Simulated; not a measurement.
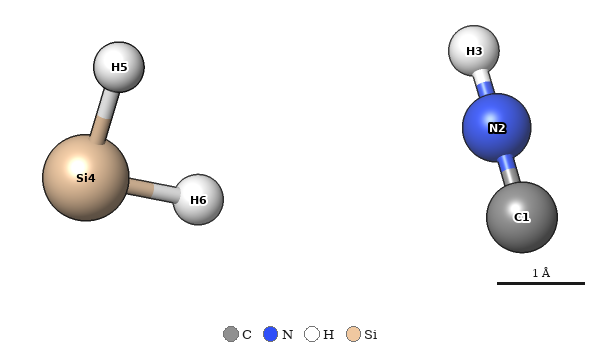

Figure 1. The structure as given in the input (ball-and-stick view, seen at a tilt; atoms are numbered from 1 in the order of the input).

## Run report: CH$_{3}$NSi, single-point calculation

System: CH$_{3}$NSi, SMILES [C-]#[NH+].[SiH2].
Method: B2PLYP/aug-cc-pVDZ, RKS.

Input
```yaml
crystal:
  periodic: [false, false, false]
  atoms:
    - {symbol: C, position_ang: [-1.451500, -0.033220, -1.841920]}
    - {symbol: N, position_ang: [-0.735430, -0.879130, -1.504190]}
    - {symbol: H, position_ang: [-0.113960, -1.600030, -1.205250]}
    - {symbol: Si, position_ang: [1.179800, 1.582720, 2.193420]}
    - {symbol: H, position_ang: [0.705880, 0.275440, 2.723510]}
    - {symbol: H, position_ang: [0.981800, 1.272890, 0.755190]}
basis:
  gaussian:
    orbitals: aug-cc-pVDZ
hamiltonian:
  xc: {name: B2PLYP}
correlation:
  frozen_orbitals: {C: 1, H: 0, "N": 1, Si: 5}
```

Command:
```bash
dft run run.yaml --threads 1 --pin off --max-ram 2610MiB --events-out events.jsonl --progress --plain --runs-dir runs
```

What the program printed
```
Functional definition: B2PLYP
  name "B2PLYP"
  parameter a = 0.53
  parameter c = 0.27
  exchange = (1 - a)*b88_x + a*exact_x
  correlation = (1 - c)*lyp_c + c*(mp2_os + mp2_ss)
1001 factors; integrals over basis functions are off by at most 9.6e-4 eV
mean field evaluation 1: about -10437.9727 eV, gradient 3.4e1 eV
mean field evaluation 2: about -10437.9720 eV, gradient 3.4e1 eV
mean field evaluation 4: about -10440.2762 eV, gradient 7.5e0 eV
mean field evaluation 8: about -10440.4009 eV, gradient 1.6e-2 eV
mean field evaluation 16: about -10440.4009 eV, gradient 4.0e-6 eV
mean field -10440.40088663 eV, -383.6776558257 hartree, gradient 4.0e-6 eV, S^2 0.000000; 0 other end points of the search recorded, 0 dependent functions left out; unrestricted orbitals would lower it
7 core orbitals not correlated: weight in the atoms' cores, before any rotation towards them, 1.000 or more for the frozen orbitals, at most 0.000 for the correlated occupied ones
reference -10440.40108850 eV, -383.6776632442 hartree; 8, 8 occupied and 85, 85 virtual orbitals, 1001 factors
second order -12.79398652 eV of doubles, -0.00000000 eV of singles
Total energy: -10443.85546486 eV, -383.8046092340 hartree
```

Key numbers

| quantity | value |
| --- | --- |
| outcome | converged |
| total energy | −383.804609 hartree |
| SCF energy | −383.677663 hartree |
| basis functions | 100 |
| SCF solution under orbital rotations | stable within restricted orbitals |
| hardware | 1 thread of Intel Xeon @ 2.50GHz (Skylake/Cascade Lake), 189 GiB of memory available, shared host |
| wall time | 7.8 s |
| peak memory | 0.17 GiB |
